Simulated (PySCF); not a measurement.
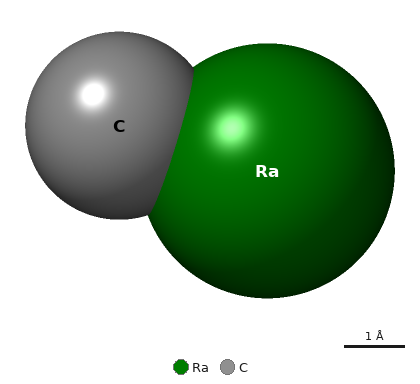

A diatomic species, drawn at its TPSS/cc-pVTZ-DK/X2C (UKS) bond length. Charge 0, triplet. Singly occupied orbitals: π↑↑. Program: PySCF 2.14.0; spin-free X2C-1e, Gaussian nucleus.

Give the equilibrium distance, the harmonic wavenumber and the dissociation energy to ground-configuration atoms with CAM-B3LYP/cc-pVTZ-DK/X2C (UKS); CCSD(T)/cc-pVTZ-DK/X2C (ROHF); CCSD/cc-pVTZ-DK/X2C (ROHF); M06-L/cc-pVTZ-DK/X2C (UKS); M06/cc-pVTZ-DK/X2C (UKS); SCS-MP2/cc-pVTZ-DK/X2C (ROHF); TPSS/cc-pVTZ-DK/X2C (UKS).

The species is CRa.

| level | r_e (Å) | ω_e (cm⁻¹) | D_e (eV) |
| --- | --- | --- | --- |
| CAM-B3LYP/cc-pVTZ-DK/X2C (UKS) | 2.641 | 373 | 2.10 |
| CCSD(T)/cc-pVTZ-DK/X2C (ROHF) | 2.615 | 396 | 2.05 |
| CCSD/cc-pVTZ-DK/X2C (ROHF) | 2.620 | 393 | 1.96 |
| M06-L/cc-pVTZ-DK/X2C (UKS) | 2.633 | 349 | 2.27 |
| M06/cc-pVTZ-DK/X2C (UKS) | 2.622 | 380 | 1.92 |
| SCS-MP2/cc-pVTZ-DK/X2C (ROHF) | 2.507 | 509 | 1.33 |
| TPSS/cc-pVTZ-DK/X2C (UKS) | 2.631 | 369 | 2.51 |

The run warned: large T1 diagnostic. The determinant isn't a pure spin state (⟨S²⟩ up to 2.92).
